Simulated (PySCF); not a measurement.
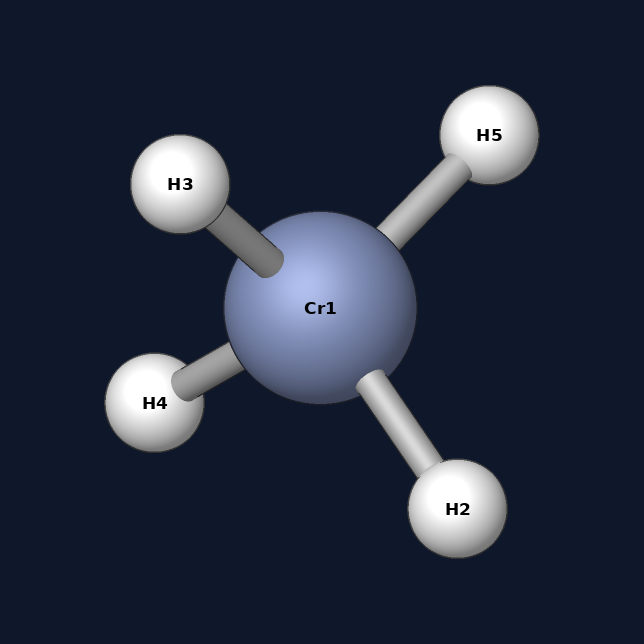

The questions are on Mulliken spin populations. Charge 0, triplet. The geometry was computed by an optimisation with PBE0-D3(BJ)/def2-SVP. No frequency run is at hand to confirm it as a minimum. Other spin states may lie lower. Level of theory: UKS BHandHLYP, def2-TZVP-core on Cr, pcH-1 on H, non-relativistic (PySCF 2.14.0).

List the Mulliken spin populations.

| atom | value (e) |
| --- | --- |
| Cr1 | 3.18 |
| H2 | −0.29 |
| H3 | −0.29 |
| H4 | −0.29 |
| H5 | −0.29 |

The run warned: <S^2> over 10 % above the exact value. The run may have ended in an electronic state that isn't the lowest. The determinant isn't a pure spin state (⟨S²⟩ up to 2.44).

Mulliken values depend strongly on the basis set.

Timing: the PySCF run behind this (5 atoms in its input) needed 23 s (wall time) on one thread (processor not recorded).
